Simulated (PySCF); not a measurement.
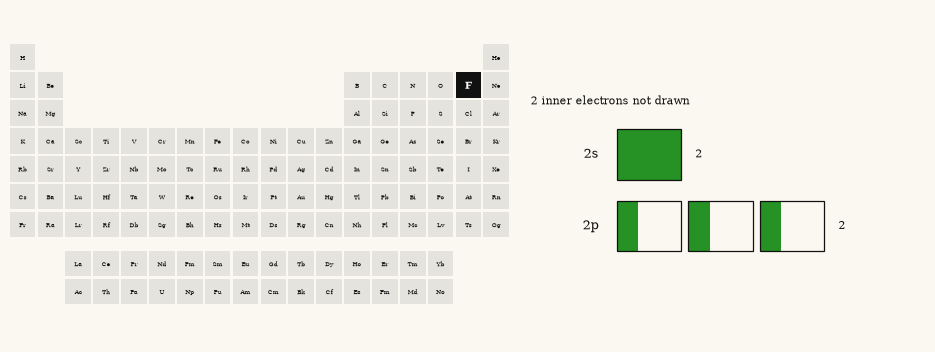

Left, the place of fluorine in the periodic table; right, the outer shells of the nominal configuration: a box for each of the 2l + 1 orbitals, shaded by the share of the shell that is filled, with the electron count at the right.

Atomic calculation for F³⁺

System: F³⁺, configuration 1s2 2s2 2p2, multiplicity 3.
Method: unrestricted r2SCAN0, aug-cc-pwCVTZ, non-relativistic, point nucleus (PySCF).

Input file:
```python
from pyscf import gto, scf, dft, mp, cc
import basis_set_exchange as bse
mol = gto.M(atom="F 0 0 0", charge=3, spin=2, symmetry="D2h",
            basis=gto.basis.parse(bse.get_basis("aug-cc-pwCVTZ", elements=["F"], fmt="nwchem")))
mf = dft.UKS(mol, xc="HYB_MGGA_XC_R2SCAN0")
mf.irrep_nelec = {'Ag': (2, 2), 'B1u': (1, 0), 'B2u': (1, 0)}
mf.kernel()
```

The script is an equivalent of what the driver set up; the driver started from orbitals of its own, so the log can be shorter than this script's would be, and it computed the properties (radii, ⟨L²⟩, response) afterwards. It held the occupations shell by shell, which the script's counts by irreducible representation don't always enforce.

Hardware: 1 CPU thread, shared host.

Output (extracts):
```
damping factor = 0
level_shift factor = 0
DIIS = <class 'pyscf.scf.diis.CDIIS'>
diis_start_cycle = 1
diis_space = 10
diis_damp = 0
SCF conv_tol = 1e-09
SCF conv_tol_grad = None
number electrons alpha = 4  beta = 2
XC functionals = HYB_MGGA_XC_R2SCAN0
    M. Bursch, H. Neugebauer, S. Ehlert, and S. Grimme.,  J. Chem. Phys. 156, 134105 (2022)
cycle= 1 E= -95.4719219040805  delta_E= -0.00389  |g|= 0.0166  |ddm|= 0.0633
cycle= 2 E= -95.4719762140332  delta_E= -5.43e-05  |g|= 0.00217  |ddm|= 0.00771
cycle= 3 E= -95.4719773053085  delta_E= -1.09e-06  |g|= 6.94e-05  |ddm|= 0.00116
cycle= 4 E= -95.4719773062334  delta_E= -9.25e-10  |g|= 8.43e-06  |ddm|= 7.44e-05
converged SCF energy = -95.4719773062334  <S^2> = 2.0023629  2S+1 = 3.0015749
```

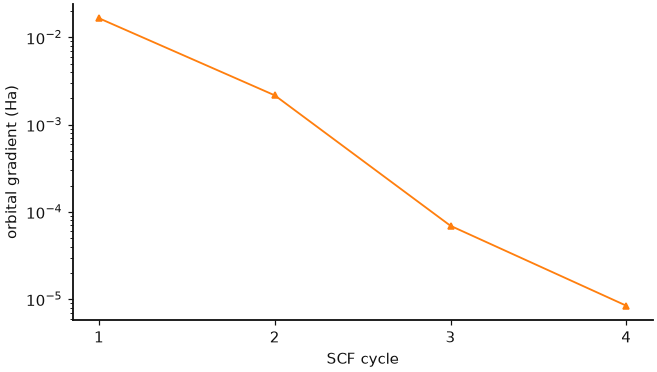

Convergence: orbital gradient against the SCF cycle. The residual falls at every step. It goes from 0.017 to 8.4×10⁻⁶ in 4 steps.

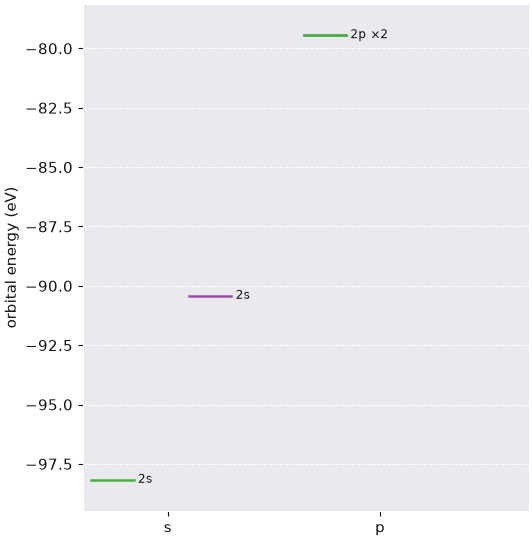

Orbital energies of the mean field, from the top down to −98.2 eV, by angular momentum, α spin at the left of each column and β at the right; ×n counts the orbitals under one label. The highest filled orbital is 2p α at −79.4 eV, the lowest empty one p α at −70.2 eV.

Key numbers:

```tsv
quantity	value
outcome	converged
total energy	−95.471977 hartree
kinetic energy	95.305400 hartree
⟨S²⟩	2.002
⟨L²⟩	2.00
SCF iterations	4
CPU time	1.4 s (integrals apart)
```
